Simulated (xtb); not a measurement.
**CH7N2Y (SMILES [CH3][Y]([NH2])[NH2]): GFN0-xTB**

What is the vertical singlet–triplet gap of CH7N2Y at GFN0-xTB? 

The calculation is run with xtb 6.7.1.

5 further runs of the same task are left out: 2 that didn't finish, 3 set aside as unsound or not needed.

## Step 1: The system as given

CH7N2Y has 11 atoms, charge 0, and is taken as a singlet. As SMILES, `[CH3][Y]([NH2])[NH2]`. The shape comes from GFN2-xTB, which is rough for such elements, and wasn't checked as a minimum. This is one conformer, not always the lowest.

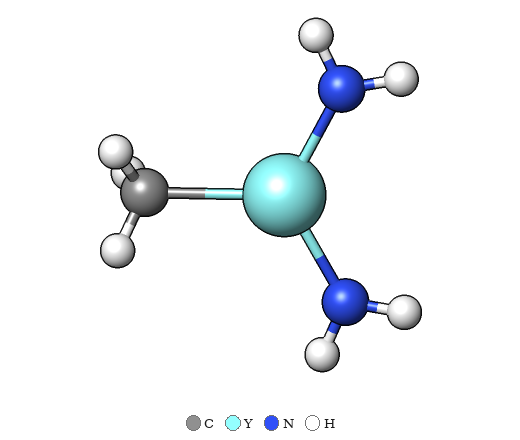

Viewed from a chosen angle; carbon grey, yttrium teal, nitrogen blue, hydrogen white.

## Step 2: Energy and forces at GFN0-xTB

The input, .CHRG:

```
0
```

The input, .UHF:

```
0
```

The input, in.coord:

```
$coord angs
    -1.1894100     1.6710400     0.0863800  C
     0.2110700    -0.2440200    -0.0061000  Y
     0.6330500    -1.2770600     1.7950300  N
     0.9276500    -0.8676200    -1.9020100  N
    -0.9261900     2.4170500    -0.6690100  H
    -1.1483900     2.1748000     1.0560800  H
    -2.2402500     1.4123200    -0.0854900  H
     1.2575400    -2.0732100     1.9068400  H
     0.3048600    -1.0511100     2.7309000  H
     0.7418400    -0.4327300    -2.8025800  H
     1.4282400    -1.7294500    -2.1100400  H
$end
```

Command:

```bash
$ xtb in.coord --grad --gfn 0 --json --parallel 1 | tee xtb.out
```

Standard output:

```text
* xtb version 6.7.1
[...]
          :  # basis functions                  36          :
[...]
          :  # electrons                        24          :
[...]
 Zeroth order Hamiltonian       ...        0 min,  0.000 sec ( 14.934%)
[...]
         ::                     SUMMARY                     ::
         :::::::::::::::::::::::::::::::::::::::::::::::::::::
         :: total energy             -13.022922397591 Eh    ::
         :: gradient norm              0.018625282323 Eh/a0 ::
         :: HOMO-LUMO gap              2.792474945477 eV    ::
         ::.................................................::
         :: H0 energy                -12.881520351495 Eh    ::
         :: repulsion energy           0.148327779210 Eh    ::
         :: electrostat energy        -0.287698319369 Eh    ::
         :: -> Gsolv                   0.000000000000 Eh    ::
         ::    -> Gsasa                0.000000000000 Eh    ::
         ::    -> Gshift               0.000000000000 Eh    ::
         :: dispersion energy         -0.002031505938 Eh    ::
         :: short-range corr.         -0.000000000000 Eh    ::
         :: add. restraining           0.000000000000 Eh    ::
         :: total charge               0.000000000000 e     ::
         :::::::::::::::::::::::::::::::::::::::::::::::::::::
[...]
        12        2.0000           -0.4189080             -11.3991 (HOMO)
        13                         -0.3162865              -8.6066 (LUMO)
[...]
     #   Z          covCN         q      C6AA      α(0)
     1   6          3.556    -0.710    45.228     9.904
     2  39          2.333     1.114   236.919    36.381
     3   7          2.455    -1.348    73.080    12.792
     4   7          2.455    -1.346    72.959    12.782
     5   1          0.928     0.187     1.169     1.691
     6   1          0.928     0.187     1.167     1.689
     7   1          0.928     0.184     1.185     1.702
     8   1          0.877     0.439     0.413     1.007
     9   1          0.876     0.427     0.432     1.029
    10   1          0.876     0.427     0.432     1.030
    11   1          0.877     0.439     0.414     1.007
[...]
     #   Z sym  total        # sym  WBO       # sym  WBO       # sym  WBO
 ---------------------------------------------------------------------------
     1   6      3.654 --     6      0.988     5      0.988     7      0.987
                             2      0.645
     2  39      1.636 --     1      0.645     3      0.470     4      0.469
     3   7      2.453 --     8      0.977     9      0.975     2      0.470
     4   7      2.452 --    11      0.977    10      0.975     2      0.469
     5   1      0.993 --     1      0.988
     6   1      0.993 --     1      0.988
     7   1      0.993 --     1      0.987
     8   1      0.985 --     3      0.977
     9   1      0.985 --     3      0.975
    10   1      0.985 --     4      0.975
    11   1      0.985 --     4      0.977
 ---------------------------------------------------------------------------
[...]
          | TOTAL ENERGY              -13.022922397591 Eh   |
          | GRADIENT NORM               0.018625282323 Eh/α |
          | HOMO-LUMO GAP               2.792474945477 eV   |
           -------------------------------------------------
[...]
```

Standard error:

```text
normal termination of xtb
```

Run time: 0.029 s. Hardware: 1 thread of Arm Neoverse N1, shared host.

## Step 3: The triplet at the same level

The input, mol.xyz:

```xyz
11

C     -1.189410     1.671040     0.086380
Y      0.211070    -0.244020    -0.006100
N      0.633050    -1.277060     1.795030
N      0.927650    -0.867620    -1.902010
H     -0.926190     2.417050    -0.669010
H     -1.148390     2.174800     1.056080
H     -2.240250     1.412320    -0.085490
H      1.257540    -2.073210     1.906840
H      0.304860    -1.051110     2.730900
H      0.741840    -0.432730    -2.802580
H      1.428240    -1.729450    -2.110040
```

Command:

```bash
$ xtb mol.xyz -c 0 -u 2 --grad --gfn 0 | tee xtb.out
```

Standard output, cut to the lines that bear on the results:

```text
* xtb version 6.7.1
[...]
          :  # basis functions                  36          :
[...]
          :  # electrons                        24          :
[...]
 Zeroth order Hamiltonian       ...        0 min,  0.000 sec ( 14.817%)
[...]
         ::                     SUMMARY                     ::
         :::::::::::::::::::::::::::::::::::::::::::::::::::::
         :: total energy             -12.920300839796 Eh    ::
         :: gradient norm              0.063425254313 Eh/a0 ::
         :: HOMO-LUMO gap              1.860981971166 eV    ::
         ::.................................................::
         :: H0 energy                -12.778898793700 Eh    ::
         :: repulsion energy           0.148327779210 Eh    ::
         :: electrostat energy        -0.287698319369 Eh    ::
         :: -> Gsolv                   0.000000000000 Eh    ::
         ::    -> Gsasa                0.000000000000 Eh    ::
         ::    -> Gshift               0.000000000000 Eh    ::
         :: dispersion energy         -0.002031505938 Eh    ::
         :: short-range corr.         -0.000000000000 Eh    ::
         :: add. restraining           0.000000000000 Eh    ::
         :: total charge               0.000000000000 e     ::
         :::::::::::::::::::::::::::::::::::::::::::::::::::::
[...]
        13        1.0000           -0.3162865              -8.6066 (HOMO)
        14                         -0.2478966              -6.7456 (LUMO)
[...]
          | TOTAL ENERGY              -12.920300839796 Eh   |
          | GRADIENT NORM               0.063425254313 Eh/α |
          | HOMO-LUMO GAP               1.860981971166 eV   |
           -------------------------------------------------
[...]
```

Standard error:

```text
normal termination of xtb
```

Wall time 0.03 s (1 thread of Arm Neoverse N1, shared host).

## Step 4: What came out

Level: GFN0-xTB.

| quantity | value |
| --- | --- |
| singlet: total energy | -13.02292 Eh |
| singlet: dipole moment | 0.60 D |
| singlet: HOMO energy | -11.40 eV |
| singlet: LUMO energy | -8.61 eV |
| singlet: HOMO–LUMO gap | 2.79 eV |
| singlet: dispersion energy | -5.33 kJ/mol |
| singlet: largest force on an atom | 0.375 eV/Å |
| singlet: mean polarisability (D4 model) | 81.0 bohr³ |
| triplet: total energy | -12.92030 Eh |
| triplet: dipole moment | 7.92 D |
| triplet: HOMO energy (partly filled) | -8.61 eV |
| triplet: LUMO energy | -6.75 eV |
| triplet: dispersion energy | -5.33 kJ/mol |
| triplet: largest force on an atom | 2.774 eV/Å |
| triplet: mean polarisability (D4 model) | 81.0 bohr³ |
| vertical energy of the triplet above the singlet | 2.792 eV |

**Reading.** The method runs without spin polarisation, so open shells lack the exchange term that lowers high spin: such gaps come out too high and can have the wrong sign. The largest force (singlet) is 0.38 eV/Å: the shape isn't a stationary point for this species at this level. At this shape the triplet lies 2.79 eV (64 kcal/mol) above the singlet.
